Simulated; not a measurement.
# Sr on the B site in BN: how the atoms around it move

Sr on the B site in BN, a crystal with space group P6₃mc: neutral, in a supercell of 128 atoms whose total spin moment was set to 1 μB. The atoms were relaxed with r²SCAN.

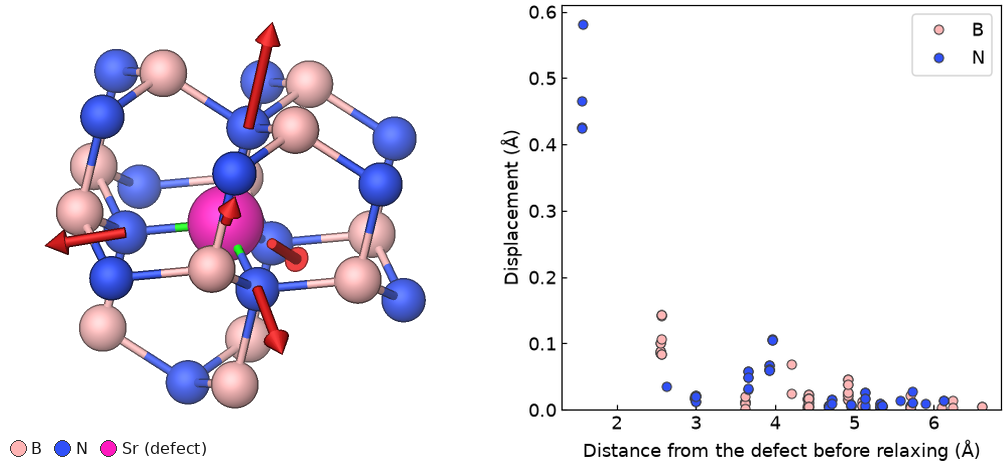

Left: the surroundings of the defect before relaxing, with arrows 3 times as long as the displacements. Right: how far each other atom moves.

The nearest neighbours of the Sr atom are four N. Their distance from it grows from 1.56 to 2.04 Å on average. They don't all do so alike: afterwards they lie between 1.99 and 2.07 Å away. Sr itself leaves the site's centre by 0.17 Å. The largest displacement of another atom is 0.58 Å; beyond 4.9 Å, half the shortest distance between a defect and its periodic image, no atom moves by more than 0.04 Å.

Run time: 12 min on 4 threads of Arm Neoverse V1, shared host (relaxation of atoms, r2SCAN, spin-polarised, SrB63N64, 128 atoms, k-mesh 1×1×1, cutoff 500 eV).
